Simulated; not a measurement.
**Phonons of BaTiO3 (P4mm) against volume**

Wanted: Grüneisen parameters and pressure coefficients of the modes of BaTiO3 (P4mm).

Program: an electronic-structure code. Level of theory: DFT LDA, scalar-relativistic, plane waves, PAW; PAW set soft_1. Results are calculated unless marked as measured.

The database entry behind the starting cell differs from later determinations by our own check (c/a about 0.6 % short), so it need not match the best structure at ambient conditions.

## (1) The starting structure

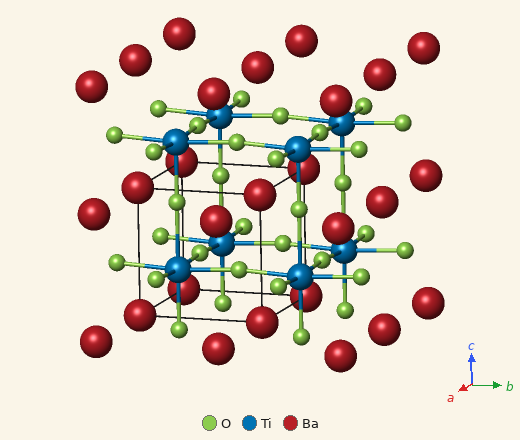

The cell as given, slightly off an axis (oxygen green, titanium blue, barium red). 2×2×2 cells are drawn. Some periodic images of atoms are drawn too.

## (2) A rough relaxation first

A rough relaxation comes first, because large forces or stress need no tight tolerances yet.

File input.yaml:

```yaml
crystal:
  lattice:
    - [3.9998, 0.0, 0.0]
    - [0.0, 3.9998, 0.0]
    - [0.0, 0.0, 4.018]
  atoms:
    - { symbol: O, position: [0.5, 0.5, 0.019] }
    - { symbol: O, position: [0.5, 0.0, 0.517] }
    - { symbol: O, position: [0.0, 0.5, 0.517] }
    - { symbol: Ti, position: [0.5, 0.5, 0.49] }
    - { symbol: Ba, position: [0.0, 0.0, 0.0] }
kpoints:
  mp_grid: { grid: [6, 6, 6] }
hamiltonian:
  xc: lda
  pseudopotentials: { kind: paw, paw: { folder: soft_1 }, xc_functional: pbe }
scf:
  occupations: { method: gaussian, width: 0.1 }
output:
  forces: true
  stress: true
  eigenvalues: true
relax:
  adjacent_minimum: "off"
  f_tol: 0.05
  max_steps: 80
  cell: { stress_tol: 0.5 }
```

On the command line:

```bash
$ dft run input.yaml --threads 4 --pin off --max-ram 16384MiB --backend cpu --events-out ev --progress --plain --runs-dir out
```

Numbers of over 12 decimals in the logs are rounded to 6 here.

The log of the run:

```text
The last accepted step is kept in <dir> (removed where the run ends without a failure and the disk answers)
Engine: dft, aarch64-unknown-linux-gnu
Pseudopotentials: kind: paw
Pseudopotential: O, paw, valence charge 6, recommended cutoff 420 eV (normal), soft_1/O.paw
Pseudopotential: Ti, paw, valence charge 12, recommended cutoff 420 eV (normal), soft_1/Ti.paw
[...]
cell:  # Å, volume = 61.3637 Å³
    - [3.927374, 0, -1.3691709813937192e-17]
    - [0, 3.927374, 0]
    - [-1.3754010208610343e-17, 0, 3.978390]
  atoms:
    - { symbol: O, position: [0.5, 0.5, 0.022631] }
    - { symbol: O, position: [0.5, 0, 0.515466] }
    - { symbol: O, position: [-2.993016046901861e-19, 0.5, 0.515466] }
    - { symbol: Ti, position: [0.5, 0.5, 0.488502] }
    - { symbol: Ba, position: [1.8223853325244947e-19, 0, 0.000933728] }
[key lines of the parts left out:]
SCF converged after 6 iterations
Free energy (F): -9904.638214 eV
Fermi energy:    11.510120 eV
P = ⅓ Tr σ = -0.1563 GPa (-1.563 kbar)
```

Elapsed: 20 s, on 4 threads of Arm Neoverse V1, shared host; peak memory 0.44 GiB; 76 s of CPU time.

The steps of the relaxation:

```
step  energy less that of the first step (eV)  largest force component (eV/Å)  pressure (GPa)  volume (Å³)
   1                                   0.0000                          0.4241           -8.53        64.28
   2                                  -0.0952                          0.0885            1.00        60.94
   3                                  -0.0954                          0.0800           -0.05        61.30
   4                                  -0.0958                          0.0384           -0.13        61.32
   5                                  -0.0960                          0.0343           -0.01        61.28
   6                                  -0.0961                          0.0371            0.06        61.27
   7                                  -0.0962                          0.0348            0.10        61.28
   8                                  -0.0962                          0.0185            0.11        61.32
   9                                  -0.0961                          0.0075            0.04        61.36
 10*                                  -0.0881                          0.0078           -0.16        61.36
```

Relaxation steps marked * repeat the geometry before them on a plane-wave basis chosen anew for their cell, so energy and pressure can jump there.

Forces are held to the 8 operations that the run works with; a distortion that breaks them can't arise in this run.

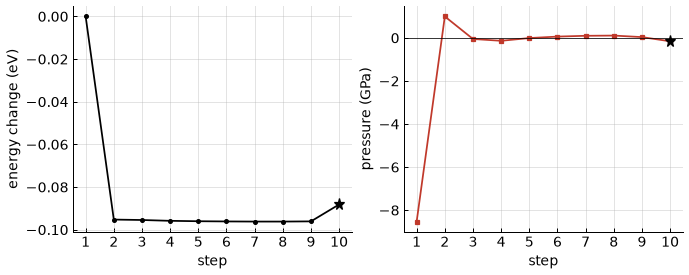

Energy and pressure along the relaxation. Stars mark steps on a basis chosen anew.

```
conventional cell, symmetrised  before  after  change
                         a (Å)   4.000  3.927  -1.8 %
                         b (Å)   4.000  3.927  -1.8 %
                         c (Å)   4.018  3.978  -1.0 %
              volume (Å³/atom)   12.86  12.27  -4.5 %
```

The atoms that moved most (Å, as changes of fractional coordinates times the final cell):

```
atom     dx     dy      dz  length
  O1  0.000  0.000   0.014   0.014
  O2  0.000  0.000  -0.006   0.006
  O3  0.000  0.000  -0.006   0.006
 Ti4  0.000  0.000  -0.006   0.006
```

The relaxed structure:

```xyz
5
Lattice="3.9274 0.0000 0.0000 0.0000 3.9274 0.0000 0.0000 0.0000 3.9784" Properties=species:S:1:pos:R:3 pbc="T T T"
O     1.9637    1.9637    0.0900
O     1.9637    0.0000    2.0507
O     0.0000    1.9637    2.0507
Ti    1.9637    1.9637    1.9435
Ba    0.0000    0.0000    0.0037
```

Numbers from this step:

```yaml
pressure: -0.1563 GPa
gap_on_the_k_mesh: 1.851 eV
volume_per_atom: 12.27 Å³
```

In this step the volume went from 12.86 to 12.27 Å³/atom.

## (3) Relaxation

Harmonic phonons are second derivatives at a point where the forces vanish, and they are wanted at zero stress, so atoms and cell are relaxed first.

File input.yaml:

```yaml
crystal:
  lattice:
    - [3.9273737303, 0.0, 0.0]
    - [0.0, 3.9273737303, 0.0]
    - [0.0, 0.0, 3.9783895764]
  atoms:
    - { symbol: O, position: [0.5, 0.5, 0.0226313522] }
    - { symbol: O, position: [0.5, 0.0, 0.5154664812] }
    - { symbol: O, position: [0.0, 0.5, 0.5154664812] }
    - { symbol: Ti, position: [0.5, 0.5, 0.4885019576] }
    - { symbol: Ba, position: [0.0, 0.0, 0.0009337278] }
kpoints:
  mp_grid: { grid: [8, 8, 8] }
hamiltonian:
  xc: lda
  pseudopotentials: { kind: paw, paw: { folder: soft_1 }, xc_functional: pbe }
scf:
  occupations: { method: gaussian, width: 0.02 }
output:
  forces: true
  stress: true
  eigenvalues: true
  write_density: true
  write_potential: true
  elf: true
  volumetric_format: npy
relax:
  adjacent_minimum: "off"
  f_tol: 0.005
  max_steps: 80
  cell: { stress_tol: 0.05 }
```

The log of the run:

```text
[...]
Crystal: 5 atoms, lattice volume = 61.364 Å³
Basis set: ecut = 420 eV, 1213 PW (Γ)
Bands: 25, of which v1, the nominal top of the filled ones, is band 20 counted from 1 (19 counted from 0)
Symmetry: 8 space group operations
[...]
k-points: 75 of 512 (time reversal used)
[...]
SCF iter   1: F=—  HF=-9905.108153 eV  |F-HF|=—  |Δ(HF+E_count)|=         —  Δρ=5.43e-2  dr2=1.88e0  ethr=3.10e-3  ⟨swp⟩=8.2  Hψ=9648  notcnv=0
[...]
SCF iter   7: F=-9904.638351 eV  HF=-9904.638351 eV  |F-HF|=4.18e-8  |Δ(HF+E_count)|=   3.19e-7  Δρ=1.10e-5  dr2=6.83e-8  ethr=2.50e-10  ⟨swp⟩=13.1  Hψ=14345  notcnv=0
SCF 1 converged in 7 iterations: F = -9904.638351 eV  dr2 = 6.83e-8
[...]
relax step   1: F+E_penalty+E_count = -9904.63835088 eV  Δ(F+E_penalty+E_count) = +0.000e0 eV  max|allowed force component| = 8.491e-3 eV/Å  Δτ_max = 0.0000 Å  P = -0.155 GPa  Ω = 61.364 Å³  (7 SCF iters, dr2 threshold 1.00e-7 eV, accepted)
Crystal: 5 atoms, lattice volume = 61.304 Å³
[...]
SCF iter   6: F=-9904.638593 eV  HF=-9904.638593 eV  |F-HF|=7.28e-12  |Δ(HF+E_count)|=  7.46e-11  Δρ=1.75e-7  dr2=1.57e-11  ethr=1.00e-12  ⟨swp⟩=4.3  Hψ=9179  notcnv=0
SCF 2 converged in 6 iterations: F = -9904.638593 eV  dr2 = 1.57e-11
relax step   2: F+E_penalty+E_count = -9904.63859338 eV  Δ(F+E_penalty+E_count) = -2.425e-4 eV  max|allowed force component| = 9.543e-3 eV/Å  Δτ_max = 0.0009 Å  P = +0.022 GPa  Ω = 61.304 Å³  energy of the carried Pulay correction = +2.089e-4 eV  (6 SCF iters, accepted)
Crystal: 5 atoms, lattice volume = 61.308 Å³
[...]
SCF iter   6: F=-9904.638581 eV  HF=-9904.638581 eV  |F-HF|=0.00e0  |Δ(HF+E_count)|=  1.82e-12  Δρ=1.06e-7  dr2=5.76e-12  ethr=1.00e-12  ⟨swp⟩=4.8  Hψ=8261  notcnv=0
SCF 3 converged in 6 iterations: F = -9904.638581 eV  dr2 = 5.76e-12
relax step   3: F+E_penalty+E_count = -9904.63858093 eV  Δ(F+E_penalty+E_count) = +1.245e-5 eV  max|allowed force component| = 7.037e-3 eV/Å  Δτ_max = 0.0009 Å  P = +0.011 GPa  Ω = 61.308 Å³  energy of the carried Pulay correction = +1.964e-4 eV  (6 SCF iters, accepted)
[...]
relax step   4: F+E_penalty+E_count = -9904.63857581 eV  Δ(F+E_penalty+E_count) = +5.120e-6 eV  max|allowed force component| = 6.568e-3 eV/Å  Δτ_max = 0.0005 Å  P = +0.000 GPa  Ω = 61.310 Å³  energy of the carried Pulay correction = +1.883e-4 eV  (6 SCF iters, accepted)
[...]
relax step   5: F+E_penalty+E_count = -9904.63857824 eV  Δ(F+E_penalty+E_count) = -2.433e-6 eV  max|allowed force component| = 7.382e-3 eV/Å  Δτ_max = 0.0003 Å  P = -0.005 GPa  Ω = 61.310 Å³  energy of the carried Pulay correction = +1.888e-4 eV  (6 SCF iters, accepted)
[...]
relax step   6: F+E_penalty+E_count = -9904.63863751 eV  Δ(F+E_penalty+E_count) = -5.926e-5 eV  max|allowed force component| = 1.948e-3 eV/Å  Δτ_max = 0.0015 Å  P = -0.004 GPa  Ω = 61.295 Å³  energy of the carried Pulay correction = +2.397e-4 eV  (6 SCF iters, accepted)
[...]
SCF iter   8: F=-9904.638436 eV  HF=-9904.638436 eV  |F-HF|=5.46e-12  |Δ(HF+E_count)|=  3.64e-12  Δρ=1.83e-10  dr2=2.30e-17  ethr=1.00e-12  ⟨swp⟩=1.7  Hψ=4358  notcnv=0
SCF 7 converged in 8 iterations: F = -9904.638436 eV  dr2 = 2.30e-17
relax step   7: F+E_penalty+E_count = -9904.63843570 eV  Δ(F+E_penalty+E_count) = +2.018e-4 eV  max|allowed force component| = 1.940e-3 eV/Å  Δτ_max = 0.0000 Å  P = -0.010 GPa  Ω = 61.295 Å³  stress off target by 2.09e-2 GPa  SCF on the basis re-selected at this cell (its energy is not comparable with the rows above)  (8 SCF iters)
[...]
SCF converged after 8 iterations
Free energy (F): -9904.638436 eV
[...]
Internal energy: -9904.638436 eV  (E = F + TS)
E sigma→0 (E₀):  -9904.638436 eV
Fermi energy:    11.522927 eV
[...]
--- Forces (eV/Å), atoms counted from 1 ---
  atom   1  O     -0.00000000    -0.00000000     0.00193572
  atom   2  O      0.00000000    -0.00000000    -0.00067447
  atom   3  O     -0.00000000     0.00000000    -0.00067447
  atom   4  Ti    -0.00000000    -0.00000000    -0.00094276
  atom   5  Ba     0.00000000    -0.00000000     0.00033284
  max |Σ_I F_I| component: 2.31e-5 eV/Å
--- Stress (GPa, compression-positive) ---
       -0.004514      -0.000000      -0.000000
       -0.000000      -0.004514      -0.000000
       -0.000000      -0.000000      -0.020892
  P = ⅓ Tr σ = -0.0100 GPa (-0.100 kbar)
--- Band table (eV; the first three rows and the last of 75) ---
  k-point 0: bands = [... 16 lower, 9.3133, 10.3407, 10.3581, 10.3581, 12.4489, 12.6967, 12.6967, 15.0345, ... 1 higher]
  k-point 1: bands = [... 16 lower, 9.1739, 9.9812, 10.2879, 10.2879, 12.4689, 12.9771, 12.9771, 15.0358, ... 1 higher]
  k-point 2: bands = [... 16 lower, 8.8717, 9.3109, 10.1281, 10.1281, 12.5182, 13.5866, 13.5866, 15.0378, ... 1 higher]
  k-point 74: bands = [... 16 lower, 8.2378, 10.4691, 10.4691, 10.5969, 15.0813, 15.0813, 15.1093, 17.4214, ... 1 higher]
--- Relaxed structure (6 steps of the walk, 6 accepted, 1 SCFs on fresh bases) ---
[...]
cell:  # Å, volume = 61.2952 Å³
    - [3.926985, 0, 0]
    - [0, 3.926985, 0.0]
    - [0, 0.0, 3.974734]
  atoms:
    - { symbol: O, position: [0.500000, 0.500000, 0.022100] }
    - { symbol: O, position: [0.500000, 0, 0.515471] }
    - { symbol: O, position: [0, 0.500000, 0.515471] }
    - { symbol: Ti, position: [0.500000, 0.500000, 0.488895] }
    - { symbol: Ba, position: [0, 0, 0.0010629] }
```

Wall time 27 s (4 threads); peak memory 0.49 GiB; 1.8 min of CPU time.

Little changed from the start: no atom moved by 0.005 Å and no cell edge by 0.1 %.

This step gave:

- pressure: -0.009973 GPa
- gap on the k-mesh: 1.852 eV
- volume per atom: 12.26 Å³

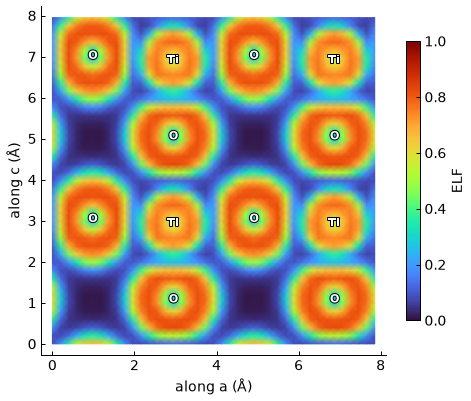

ELF in the ac plane at fractional y = 0.500, with atoms of O and Ti within 0.2 Å of it. It is the smooth field of the valence electrons, not physical close to the nuclei. The map starts off the cell's origin, so that atoms lie inside it.

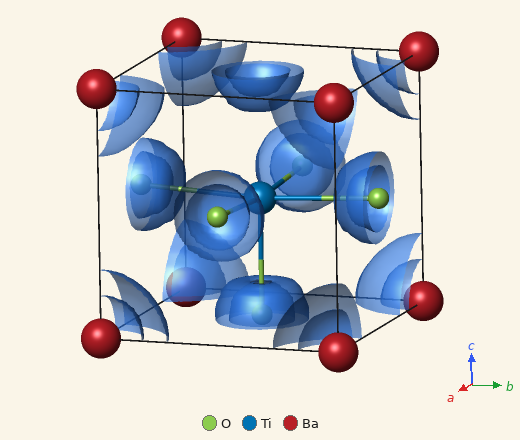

Surface of ELF = 0.8.

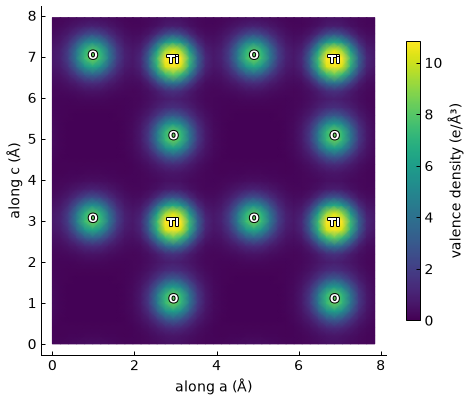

Valence density in the ac plane at fractional y = 0.500, with atoms of O and Ti within 0.2 Å of it. It is the smooth field of the valence electrons, not physical close to the nuclei. The map starts off the cell's origin, so that atoms lie inside it.

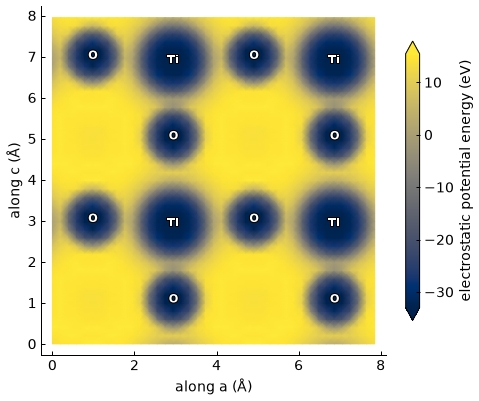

Electrostatic potential energy in the ac plane at fractional y = 0.500, with atoms of O and Ti within 0.2 Å of it. With pseudopotentials it is smooth inside the atoms' cores, unlike the true potential. The map starts off the cell's origin, so that atoms lie inside it.

In this step the volume went from 12.27 to 12.26 Å³/atom.

## (4) Tight relaxation

Phonons need small forces and stress, so the relaxation is finished with tight tolerances on 8×8×8 k points.

File input.yaml:

```yaml
crystal:
  lattice:
    - [3.9269851605, 0.0, 0.0]
    - [0.0, 3.9269851605, 0.0]
    - [0.0, 0.0, 3.9747338437]
  atoms:
    - { symbol: O, position: [0.5, 0.5, 0.022099913] }
    - { symbol: O, position: [0.5, 0.0, 0.515471205] }
    - { symbol: O, position: [0.0, 0.5, 0.515471205] }
    - { symbol: Ti, position: [0.5, 0.5, 0.4888947748] }
    - { symbol: Ba, position: [0.0, 0.0, 0.0010629022] }
kpoints:
  mp_grid: { grid: [8, 8, 8] }
hamiltonian:
  xc: lda
  pseudopotentials: { kind: paw, paw: { folder: soft_1 }, xc_functional: pbe }
scf:
  occupations: { method: fixed }
output:
  forces: true
  stress: true
  eigenvalues: true
relax:
  adjacent_minimum: "off"
  f_tol: 0.001
  max_steps: 60
  cell: { stress_tol: 0.01 }
```

The log of the run:

```text
[...]
Crystal: 5 atoms, lattice volume = 61.295 Å³
Basis set: ecut = 420 eV, 1213 PW (Γ)
Bands: 25, of which v1, the nominal top of the filled ones, is band 20 counted from 1 (19 counted from 0)
Symmetry: 8 space group operations
[...]
k-points: 75 of 512 (time reversal used)
[...]
--- Relaxed structure (2 steps of the walk, 2 accepted, 1 SCFs on fresh bases) ---
[...]
cell:  # Å, volume = 61.2921 Å³
    - [3.926971, 0.0, 0]
    - [0.0, 3.926971, 0.0]
    - [0, 0.0, 3.974562]
  atoms:
    - { symbol: O, position: [0.5, 0.5, 0.022104] }
    - { symbol: O, position: [0.5, 0.0, 0.515455] }
    - { symbol: O, position: [0, 0.5, 0.515455] }
    - { symbol: Ti, position: [0.5, 0.5, 0.488898] }
    - { symbol: Ba, position: [0, 0.0, 0.00108765] }
[key lines of the parts left out:]
SCF converged after 6 iterations
Free energy (F): -9904.638440 eV
Fermi energy:    10.597625 eV
P = ⅓ Tr σ = -0.0001 GPa (-0.001 kbar)
```

Elapsed: 12 s, on 4 threads; peak memory 0.48 GiB.

Little changed from the start: no atom moved by 0.005 Å and no cell edge by 0.1 %.

Numbers from this step:

```yaml
pressure: -7.61e-5 GPa
```

The largest force component left is 0.57 meV/Å and the pressure is 0.000 GPa, within the tolerances set. The cell now holds 12.26 Å³/atom.

(Continued in part 2 of 4.)

[Logs are printed without paths, hosts, clocks, repeated set-up lines and the standing remarks that a program may print on its own settings, such as how far it seeks lower states.]

[Hosts, paths, dates, database ids (printed as entryN), source tags and the programs' standing remarks are cut or masked in the printed files.]
